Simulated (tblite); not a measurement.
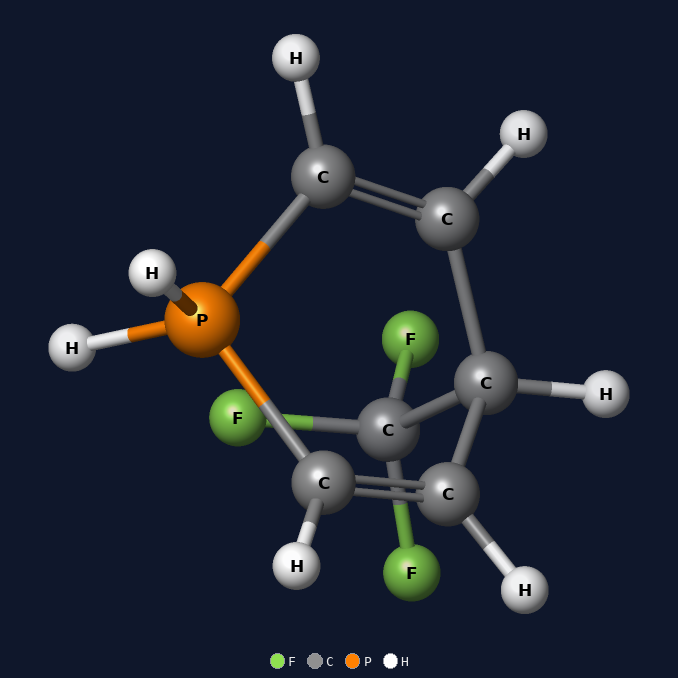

Double and triple bonds are drawn as two and three sticks.

Charge +1, singlet. The geometry was computed by an optimisation with GFN2-xTB. A GFN2-xTB frequency run at this geometry shows a minimum.

Describe the molecule.

The species is C6H7F3P(+). As SMILES it reads `FC(F)(F)C1C=C[PH2+]C=C1`. Independent rings (smallest set): 1 of 6 members. Among its groups: alkene, C–F bond. The point group is Cs. Coordination: 2 C tetrahedral; 4 C trigonal planar; 1 P tetrahedral.

Run time: the GFN2-xTB harmonic vibrations run behind this (17 atoms in its input) took 0.56 s of wall time on one thread of Intel Xeon 6975P-C, with a peak memory of 0.18 GiB. The host was shared with other jobs, which can slow a run.
